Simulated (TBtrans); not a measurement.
# Nine atomic layers of ZnS(001), S-terminated, between Pt(100) leads: one junction, two ways to compute it

The conductance of nine atomic layers of ZnS(001), S-terminated, between Pt(100) leads, counted for one cell of the surface net, at zero bias, for electrons of each energy, on one geometry (PBE, SIESTA), by DZP basis; SZP basis. SZ, SZP and DZP are atomic-orbital bases of growing size. To fit on one net, parts of the stack are strained in the plane by up to 3.0 %. Spin–orbit coupling is left out. Both spins are treated alike.

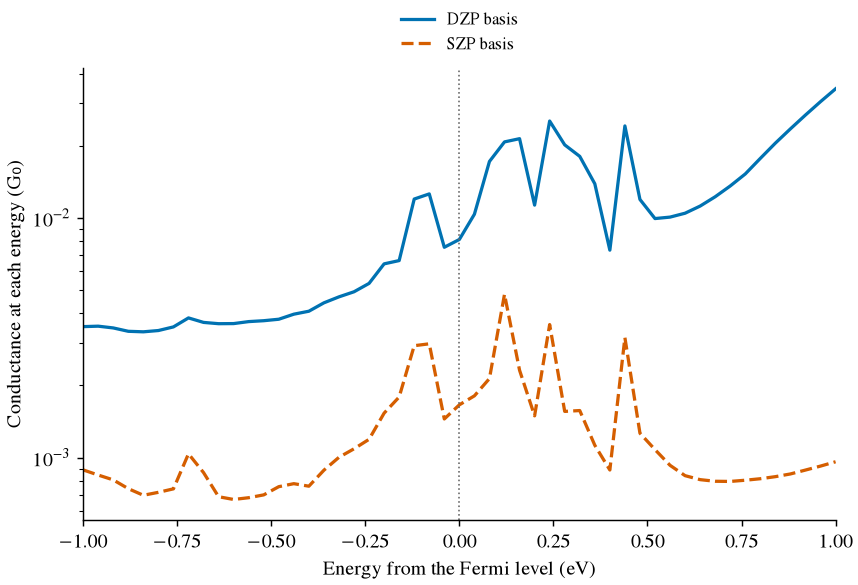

| run | conductance at the Fermi level (G₀ = 2e²/h) |
| --- | --- |
| DZP basis | 0.00813 |
| SZP basis | 0.00166 |

At the Fermi level the largest conductance, 0.00813 G₀ (DZP basis), is 4.9 times the smallest, 0.00166 G₀ (SZP basis). Elsewhere in the window they part by up to a factor of 36. Peaks and dips narrower than the step between energies can be missed or misdrawn. PBE makes the gap of a semiconductor too small, which as a rule lets too much through.

Wall times in the study that this comes from, which may hold more runs than are used here (TBtrans, transmission, PBE, Zn4Pt26S5, 35 atoms, k-mesh 8×8×2, transverse mesh 14×14), all on 4 MPI ranks of Intel Xeon Platinum 8559C (Emerald Rapids), shared host:

| basis | wall time |
| --- | --- |
| DZP | 6.6 min |
| SZP | 2.5 min |

Each time is that of one step. Some steps read the files of earlier runs, which need not all be listed here.
